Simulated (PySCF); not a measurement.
# NMR shielding calculation, with input and output: C₅H₉NPSi (charge +1)

C₅H₉NPSi, charge +1, SMILES [PH3+][SiH2]c1ccncc1, computed with GIAO B3LYP/pcseg-1 NMR shielding, non-relativistic, gas phase (PySCF 2.14.0).

The geometry comes from this level: GFN2-xTB. Figures and captions count atoms from 1; the log counts them from 0 in places.

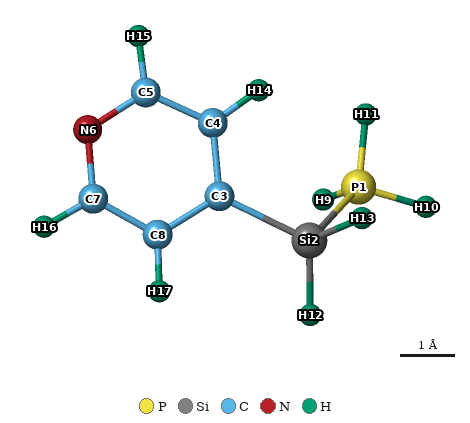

Figure 1. The structure (ball-and-stick view, seen at a tilt; atoms are numbered from 1 in the order of the input).

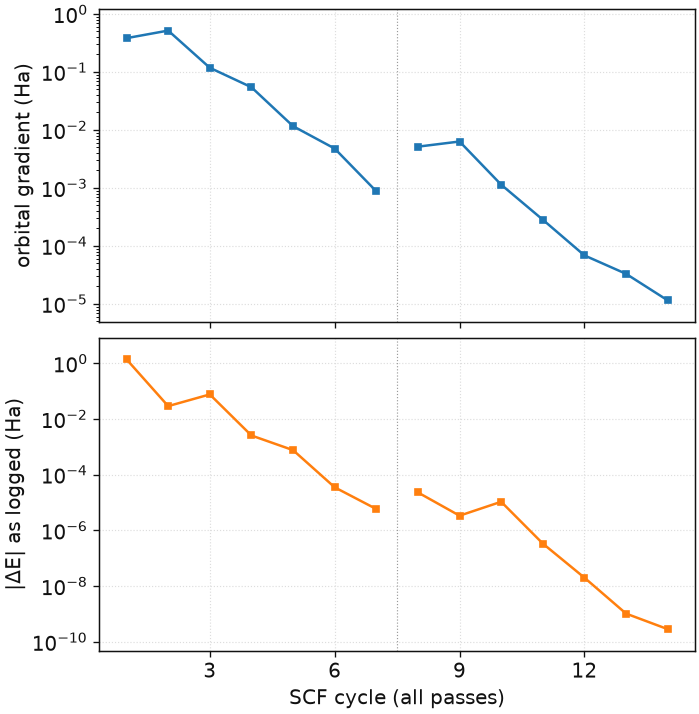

Figure 2. Convergence of the self-consistent field: orbital gradient and size of the energy change against the SCF cycle. The dotted line marks the change from a coarse to the final integration grid. The first 7 cycles use a coarse grid, the final grid takes over at cycle 8, and the field converges after 14 cycles in all.

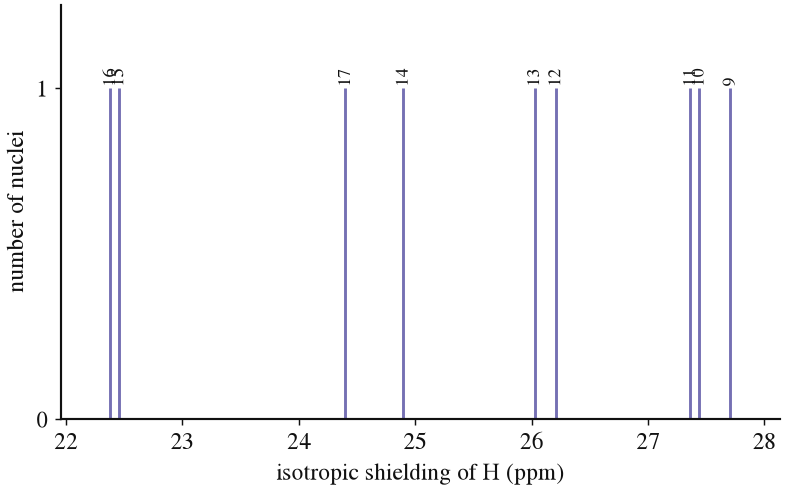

Figure 3. Isotropic shieldings of the hydrogen nuclei in this fixed geometry, labelled by atom number; shielding grows to the right, so chemical shift grows to the left. The least shielded is H16 (22.4 ppm), the most shielded H9 (27.7 ppm).

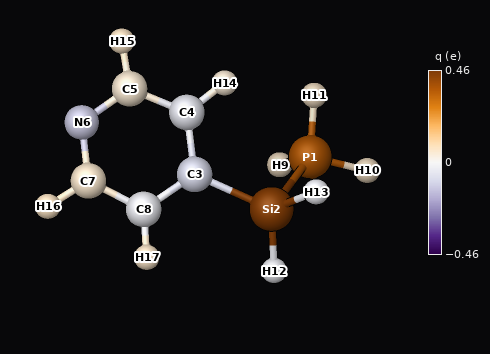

Figure 4. Hirshfeld charges, as the colour of each atom (ball-and-stick view, seen at a tilt; atoms are numbered from 1 in the order of the input). By element: P +0.36, Si +0.44, C −0.09 to +0.05, N −0.12 and H −0.03 to +0.07 e.

These pictures come from the run below.

Input:
```
{"job": {"kind": "nmr", "xc": "B3LYP", "basis": "pcseg-1", "pop": true}, "charge": 1, "multiplicity": 1}
P      2.747609     0.306001    -0.344276
Si     1.205226    -1.362911     0.351162
C     -0.424601    -0.428582     0.170375
C     -0.558752     0.880209     0.645395
C     -1.785212     1.516446     0.520402
N     -2.833635     0.949475    -0.044594
C     -2.720942    -0.281643    -0.501258
C     -1.546973    -1.020568    -0.412459
H      2.611951     0.754322    -1.640006
H      4.088757    -0.009393    -0.362235
H      2.815176     1.519808     0.302207
H      1.475227    -2.391284    -0.651917
H      1.699180    -1.605547     1.706385
H      0.272645     1.391224     1.112864
H     -1.933129     2.522901     0.886865
H     -3.607586    -0.698289    -0.958452
H     -1.511941    -2.030138    -0.790368
```

The first line tells a small driver script what to run in PySCF; the rest is the geometry in Å.

Launched with:
```bash
OMP_NUM_THREADS=1 python <driver script> task.json out
```

Output:
```
coarse grid: 15320 points
cycle   1  E = -881.1289153344  dE =  1.379e+00  |g| = 3.824e-01  |ddm| = 4.487e+00
cycle   2  E = -881.1000528457  dE =  2.886e-02  |g| = 5.165e-01  |ddm| = 1.654e+00
cycle   3  E = -881.1759908644  dE = -7.594e-02  |g| = 1.179e-01  |ddm| = 9.831e-01
cycle   4  E = -881.1785347859  dE = -2.544e-03  |g| = 5.447e-02  |ddm| = 1.603e-01
cycle   5  E = -881.1792938152  dE = -7.590e-04  |g| = 1.161e-02  |ddm| = 7.697e-02
cycle   6  E = -881.1793289105  dE = -3.510e-05  |g| = 4.769e-03  |ddm| = 2.012e-02
cycle   7  E = -881.1793347406  dE = -5.830e-06  |g| = 8.741e-04  |ddm| = 5.500e-03
final grid: 139232 points
cycle   8  E = -881.2336926123  dE = -2.297e-05  |g| = 5.144e-03  |ddm| = 2.881e-02
cycle   9  E = -881.2336892520  dE =  3.360e-06  |g| = 6.311e-03  |ddm| = 1.495e-02
cycle  10  E = -881.2336998718  dE = -1.062e-05  |g| = 1.137e-03  |ddm| = 8.664e-03
cycle  11  E = -881.2337002075  dE = -3.357e-07  |g| = 2.830e-04  |ddm| = 1.562e-03
cycle  12  E = -881.2337002275  dE = -1.996e-08  |g| = 6.852e-05  |ddm| = 3.928e-04
cycle  13  E = -881.2337002285  dE = -1.025e-09  |g| = 3.298e-05  |ddm| = 1.015e-04
cycle  14  E = -881.2337002288  dE = -2.835e-10  |g| = 1.150e-05  |ddm| = 5.126e-05
converged SCF energy = -881.2337002288

GIAO shielding tensors (ppm)
atom      isotropic    diamagn.    paramagn.     s11        s22        s33       span
  0 P      495.084     968.558    -473.473    480.377    486.510    518.367     37.990
  1 Si     371.239     882.120    -510.881    335.468    360.389    417.860     82.392
  2 C       62.568     259.664    -197.096    -37.475     42.796    182.383    219.858
  3 C       62.449     260.064    -197.616    -49.622     61.008    175.959    225.581
  4 C       37.517     251.639    -214.122    -69.259     24.384    157.427    226.686
  5 N     -108.530     330.320    -438.850   -470.999   -167.948    313.358    784.358
  6 C       35.401     251.902    -216.501    -71.808     20.370    157.641    229.450
  7 C       60.116     256.360    -196.243    -52.415     54.114    178.650    231.065
  8 H       27.705      29.724      -2.019     23.562     24.578     34.975     11.413
  9 H       27.438      26.481       0.957     22.794     23.559     35.961     13.167
 10 H       27.364      29.746      -2.382     22.269     24.968     34.853     12.584
 11 H       26.207      29.474      -3.267     22.189     24.778     31.654      9.465
 12 H       26.025      28.885      -2.859     22.855     24.059     31.161      8.306
 13 H       24.897      35.884     -10.987     20.847     22.962     30.881     10.035
 14 H       22.454      28.941      -6.487     18.495     21.512     27.354      8.859
 15 H       22.382      27.348      -4.966     18.581     21.687     26.877      8.296
 16 H       24.401      32.178      -7.777     21.046     22.215     29.944      8.898
```

Key numbers:

```tsv
quantity	value
outcome	converged
total energy	−881.233700 hartree
HOMO	−10.58 eV
LUMO	−6.00 eV
isotropic shielding, P	495.1 ppm
isotropic shielding, Si	371.2 ppm
isotropic shielding, C	35.4 to 62.6 ppm
isotropic shielding, N	−108.5 ppm
isotropic shielding, H	22.4 to 27.7 ppm
hardware	1 CPU thread, shared host
wall time	22 s
peak memory	0.86 GiB
```

Settings chosen away from the usual ones: B3LYP/pcseg-1.

Hardware used: one thread of Arm Neoverse V2. The machine was shared with other jobs.
